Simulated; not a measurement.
# GaH₇N₂···H₂: what the fields show

```yaml
atoms:
  - { symbol: Ga, position_ang: [-0.9017, 0.1529, -0.2815] }
  - { symbol: H, position_ang: [2.3597, 0.9757, -2.3501] }
  - { symbol: H, position_ang: [-0.9103, -0.8034, -1.5373] }
  - { symbol: H, position_ang: [-0.8132, 1.7230, -0.4192] }
  - { symbol: H, position_ang: [0.7515, -0.6637, 1.4197] }
  - { symbol: N, position_ang: [-1.7509, -0.5007, 1.2690] }
  - { symbol: H, position_ang: [1.6163, 0.9800, -2.2741] }
  - { symbol: N, position_ang: [1.0485, -0.2790, 0.5259] }
  - { symbol: H, position_ang: [-2.2807, 0.1760, 1.8006] }
  - { symbol: H, position_ang: [-2.3379, -1.3134, 1.1414] }
  - { symbol: H, position_ang: [1.6380, 0.5285, 0.6860] }
  - { symbol: H, position_ang: [1.5808, -0.9759, 0.0196] }
```

The product side of a reaction path; geometry: PBE0-D4/def2-TZVP.

Level of theory: RKS PBE0-D4/def2-TZVPP.

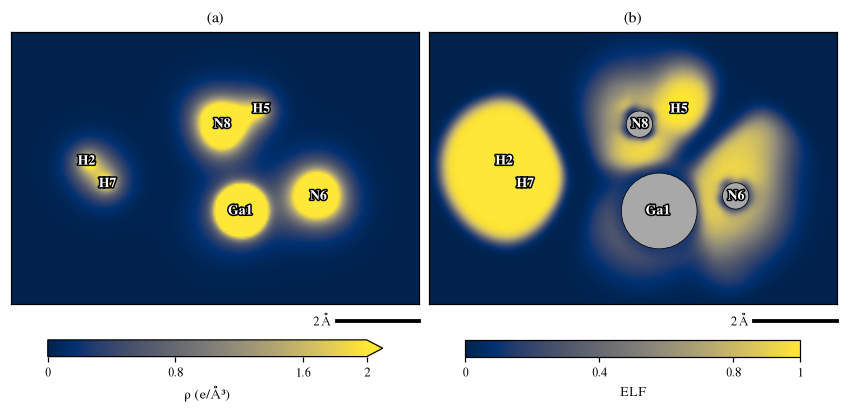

Figure 1. (a) total electron density; (b) electron localisation function on the plane of atoms Ga1, N8 and H5. Grey discs cover the atomic cores in the ELF map.

Q: Describe what can be read from this map.

A:
- Atoms in the plane: Ga, H and N.
- Ga1···H7 (3.32 Å): the density falls to about 0.02 e/Å³ on the way; the ELF dips to about 0 between them (a weak contact between the two molecules).
- Ga–N (1.88 Å): the density is about 0.82 e/Å³ at the midpoint; the ELF peaks at about 0.90 in the valence shell of N, 0.6 Å from its nucleus, and is about 0.35 at the midpoint.
- H–H (0.75 Å): ρ at the midpoint is about 1.8 e/Å³; the ELF is about 1 at the midpoint.
- Ga–N (2.15 Å): the density is about 0.45 e/Å³ at the midpoint; the ELF peaks at about 0.95 in the valence shell of N, 0.6 Å from its nucleus, and is about 0.35 at the midpoint.
- N–H (1.02 Å): ρ is about 3 e/Å³ halfway; the ELF climbs to about 1 towards the hydrogen, as it does in any bond to H (an ordinary covalent bond to hydrogen).
- The ELF also peaks beside N6, away from the bonds: lone-pair regions.

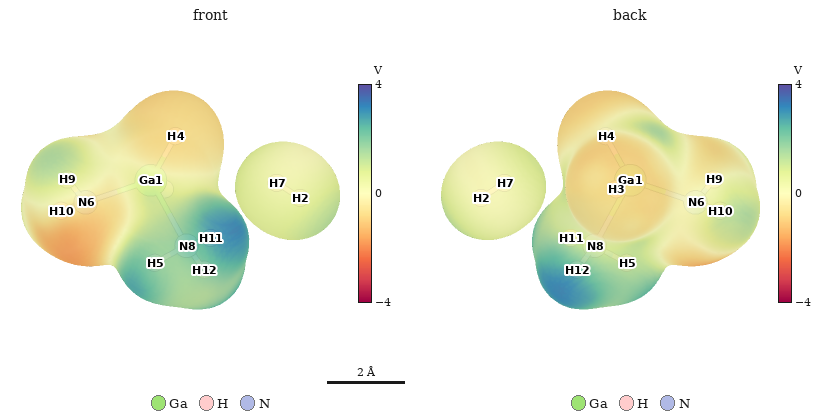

Figure 2. The molecular electrostatic potential painted on the density surface at 0.004 e/bohr³, seen from the front and from behind; red is negative and blue positive.

Q: Where is the surface potential most negative and most positive?

A: The most negative region (about −1.7 V) lies over N6, the most positive (about +3.2 V) over H11 and H12. N6 is a likely acceptor of a hydrogen bond.

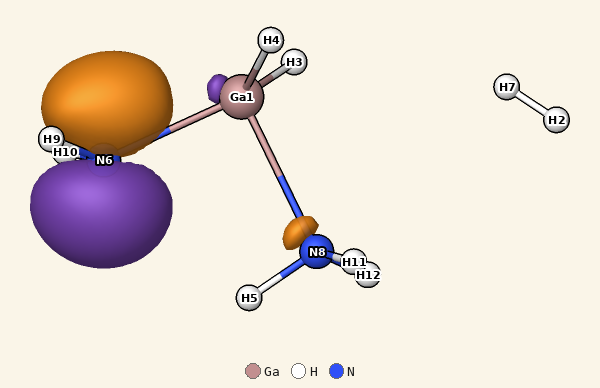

Figure 3. The HOMO at ±0.2 Å⁻³ᐟ² (orange and purple are the two phases), seen across its widest extent.

Q: What is the character of this orbital?

A: By Hirshfeld shares it lies mainly on N6 (about 70 %) and Ga1 (about 10 %); largely a lone pair of N6. Its energy is −6.46 eV.

Timing: a run of the PBE0-D4/def2-TZVPP calculation behind this (12 atoms in its input) took 2.4 s of wall time on 4 threads of Arm Neoverse V1. Launch command: `dft run in.yaml --threads 4 --pin off --events-out ev --progress --plain --max-ram 9574MiB`. The host was shared with other jobs. The program was a development build.
